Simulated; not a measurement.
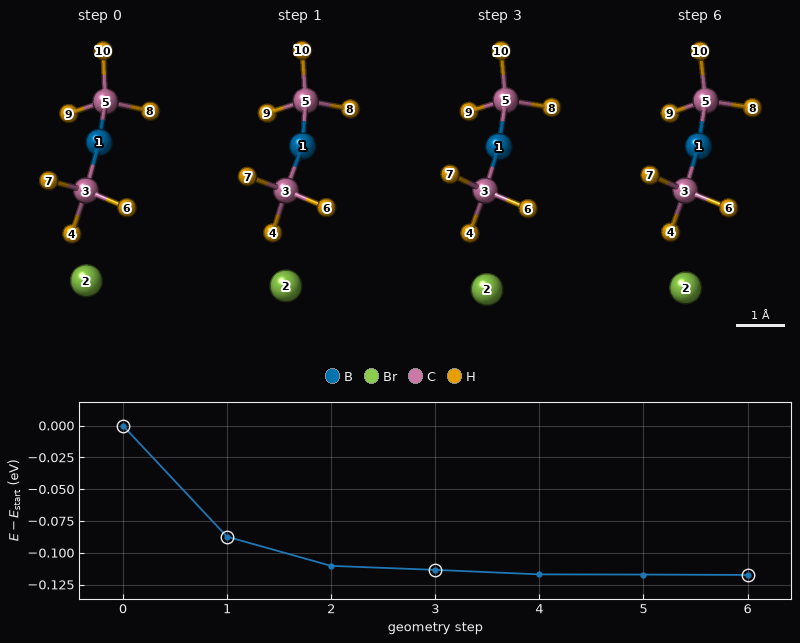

Frames of a constrained relaxation of C₂H₆BBr, marked on the history of the run. A ball-and-stick model, seen from a free direction.

The reaction that was planned forms Br2–H4 and breaks B1–Br2, C3–H4 (atoms numbered from 1 in input order).

Theory: RKS PBE0-D4/def2-SVP. Set-up: held fixed: the distance between atoms 2 (Br) and 4 (H), the distance between atoms 1 (B) and 2 (Br), the distance between atoms 3 (C) and 4 (H), counting from 1; force threshold 0.04 eV/Å; at most 150 steps.

Question: Describe the path.

Answer: Br2 moves most after the best rigid fit: 0.16 Å. By element the largest moves are Br 0.16 Å, H 0.15 Å, B 0.12 Å, C 0.02 Å. Some distances before and after: C3–H6 1.089 → 1.102 Å, B1–C5 1.505 → 1.498 Å. Among the angles between lasting bonds that change: H4–C3–H7 108.7° → 115.6°, B1–C3–H4 103.2° → 96.3°, C3–B1–C5 168.7° → 174.8°. The energy falls by 0.117 eV in 6 geometry steps. Largest force component left free by the constraints: 0.56 eV/Å at the start, 0.011 eV/Å at the end. From step 0 to 1: B1 moves most (0.12 Å), energy −0.087 eV. From step 1 to 3: H6 moves most (0.11 Å), energy −0.026 eV. From step 3 to 6: Br2 moves most (0.05 Å), energy −0.004 eV.

```json
{"step": "0", "E − E(0), eV": "0.0000", "largest force component, eV/Å": "0.5568"}
{"step": "1", "E − E(0), eV": "-0.0873", "largest force component, eV/Å": "0.6167"}
{"step": "2", "E − E(0), eV": "-0.1102", "largest force component, eV/Å": "0.2171"}
{"step": "3", "E − E(0), eV": "-0.1134", "largest force component, eV/Å": "0.1732"}
{"step": "4", "E − E(0), eV": "-0.1169", "largest force component, eV/Å": "0.0441"}
{"step": "5", "E − E(0), eV": "-0.1171", "largest force component, eV/Å": "0.0537"}
{"step": "6", "E − E(0), eV": "-0.1174", "largest force component, eV/Å": "0.0107"}
```

Run time: a run of the PBE0-D4/def2-SVP calculation behind this (10 atoms in its input) needed 12 s of wall time on 4 threads of Arm Neoverse V2. The command was `dft run in.yaml --threads 4 --pin off --events-out ev --progress --plain --max-ram 9574MiB`. The host was shared, and the program was a development build.
